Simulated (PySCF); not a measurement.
# C4H7ClSi: NMR shielding calculation

- system: C4H7ClSi
- method: GIAO WP04/pcSseg-1 NMR shielding, non-relativistic, gas phase (PySCF 2.14.0)

The geometry comes from this level: PBE0-D3(BJ)/def2-SVP. Figures and captions count atoms from 1; the log counts them from 0 in places.

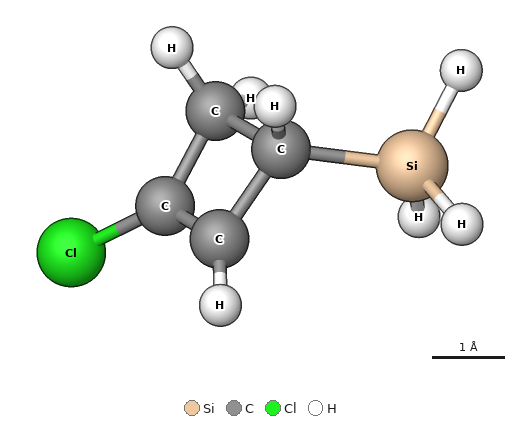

**Figure 1.** The structure as given in the input (ball-and-stick view, seen at a tilt). Bond lengths as drawn: C–C 1.34 to 1.57 Å, C–Cl 1.71 Å, C–H 1.09 to 1.11 Å, C–Si 1.89 Å and H–Si 1.50 Å.

Key numbers

| quantity | value |
| --- | --- |
| outcome | converged |
| total energy | −917.666045 hartree |
| HOMO | −8.17 eV |
| LUMO | −2.19 eV |
| dipole moment | 1.45 D |
| isotropic shielding, Si | 394.5 ppm |
| isotropic shielding, C | 29.5 to 144.7 ppm |
| isotropic shielding, Cl | 664.2 ppm |
| isotropic shielding, H | 25.7 to 29.4 ppm |
| hardware | 1 CPU thread, shared host |
| wall time | 21 s |
| peak memory | 0.85 GiB |

The input
```
{"job": {"kind": "nmr", "xc": "WP04", "basis": "pcSseg-1", "pop": false}, "charge": 0, "multiplicity": 1}
Si    -1.834042     0.105774     0.277726
C      0.022636     0.210685     0.622744
C      0.825977     1.099317    -0.306360
C      1.530703     0.064081    -0.786256
Cl     2.746046    -0.092407    -1.979909
C      0.877683    -0.980643     0.068474
H     -2.470359    -0.926315     1.154473
H     -2.046733    -0.269178    -1.154106
H     -2.488053     1.424732     0.540062
H      0.192294     0.403931     1.697445
H      0.814673     2.171513    -0.507792
H      1.530929    -1.455650     0.816674
H      0.327072    -1.764910    -0.477814
```

The first line tells a small driver script what to run in PySCF; the rest is the geometry in Å.

Run as:
```bash
OMP_NUM_THREADS=1 python <driver script> task.json out
```

The program's output
```
coarse grid: 11936 points
cycle   1  E = -917.5508317251  dE =  5.335e-01  |g| = 5.388e-01  |ddm| = 3.452e+00
cycle   2  E = -917.5054595064  dE =  4.537e-02  |g| = 6.652e-01  |ddm| = 1.078e+00
cycle   3  E = -917.6105027964  dE = -1.050e-01  |g| = 1.730e-01  |ddm| = 7.092e-01
cycle   4  E = -917.6175677620  dE = -7.065e-03  |g| = 5.538e-02  |ddm| = 2.089e-01
cycle   5  E = -917.6182618389  dE = -6.941e-04  |g| = 2.141e-02  |ddm| = 6.228e-02
cycle   6  E = -917.6183667979  dE = -1.050e-04  |g| = 4.183e-03  |ddm| = 2.183e-02
cycle   7  E = -917.6183705227  dE = -3.725e-06  |g| = 1.426e-03  |ddm| = 5.093e-03
final grid: 106112 points
cycle   8  E = -917.6660352962  dE = -2.867e-05  |g| = 6.182e-03  |ddm| = 3.041e-02
cycle   9  E = -917.6660225789  dE =  1.272e-05  |g| = 9.270e-03  |ddm| = 1.355e-02
cycle  10  E = -917.6660448545  dE = -2.228e-05  |g| = 8.215e-04  |ddm| = 8.894e-03
cycle  11  E = -917.6660449741  dE = -1.196e-07  |g| = 4.206e-04  |ddm| = 1.295e-03
cycle  12  E = -917.6660450169  dE = -4.287e-08  |g| = 1.325e-04  |ddm| = 4.509e-04
cycle  13  E = -917.6660450208  dE = -3.826e-09  |g| = 4.348e-05  |ddm| = 1.347e-04
cycle  14  E = -917.6660450212  dE = -4.363e-10  |g| = 7.333e-06  |ddm| = 3.787e-05
```

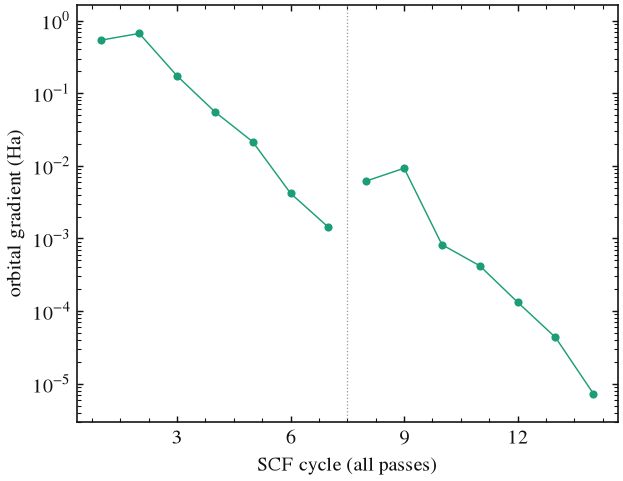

**Figure 2.** Convergence of the self-consistent field: orbital gradient against the SCF cycle. The dotted line marks the change from a coarse to the final integration grid. The first 7 cycles use a coarse grid, the final grid takes over at cycle 8, and the field converges after 14 cycles in all.

```
converged SCF energy = -917.6660450212

GIAO shielding tensors (ppm)
atom      isotropic    diamagn.    paramagn.     s11        s22        s33       span
  0 Si     394.504     880.783    -486.279    363.018    381.125    439.367     76.349
  1 C      144.693     253.482    -108.789    131.737    147.388    154.952     23.215
  2 C       29.549     252.422    -222.873    -69.301     41.937    116.012    185.313
  3 C       30.083     258.441    -228.359    -65.256     56.667     98.837    164.094
  4 Cl     664.187    1150.024    -485.836    400.145    612.039    980.378    580.234
  5 C      127.929     250.136    -122.207    117.175    118.597    148.015     30.840
  6 H       28.146      29.023      -0.877     25.226     26.069     33.143      7.917
  7 H       28.500      29.693      -1.193     25.443     27.551     32.507      7.064
  8 H       28.161      29.036      -0.874     25.166     26.207     33.110      7.945
  9 H       29.402      30.550      -1.148     25.435     28.161     34.610      9.175
 10 H       25.733      32.359      -6.626     23.975     25.291     27.932      3.957
 11 H       28.762      29.172      -0.409     26.030     27.128     33.129      7.099
 12 H       29.168      30.594      -1.426     26.031     28.840     32.633      6.603
```

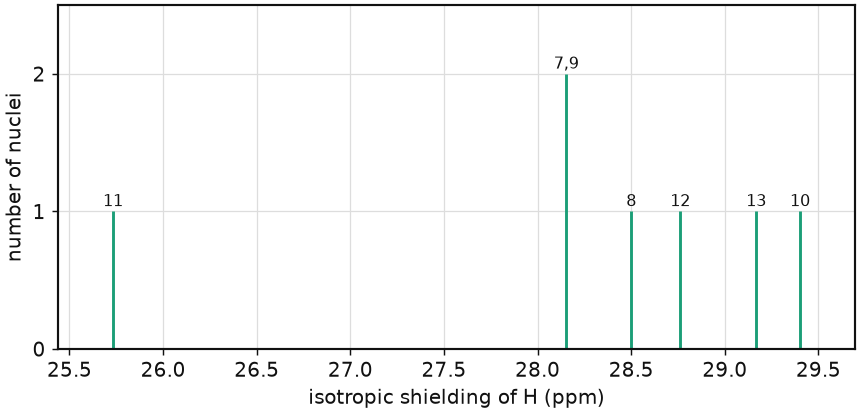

**Figure 3.** Isotropic shieldings of the hydrogen nuclei in this fixed geometry, labelled by atom number; shielding grows to the right, so chemical shift grows to the left. The least shielded is H11 (25.7 ppm), the most shielded H10 (29.4 ppm).

Hardware: one thread of Arm Neoverse N1. The machine was shared with other jobs.
